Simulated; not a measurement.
# Where Ba sits on Cu(111)

Ba atoms on one face of a Cu(111) slab of four planes, one for every nine atoms of the outermost plane. The atoms were relaxed with PBE. Deeper planes are drawn paler.

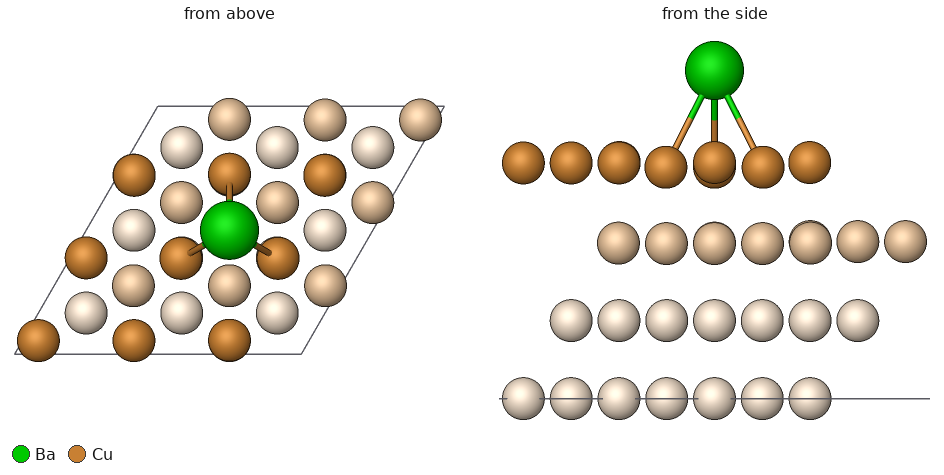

Each Ba sits in a hollow between three atoms, 2.51 Å above the outermost plane of Cu, with Ba–Cu distances of 2.99 Å. No atom of the second plane lies below it, which makes it the fcc hollow. Whether another site would be lower in energy isn't told by this run.

The run (relaxation of atoms, PBE, BaCu36, 37 atoms, k-mesh 4×4×1, cutoff 420 eV) took 22 min on 4 threads of Arm Neoverse V1, shared host.
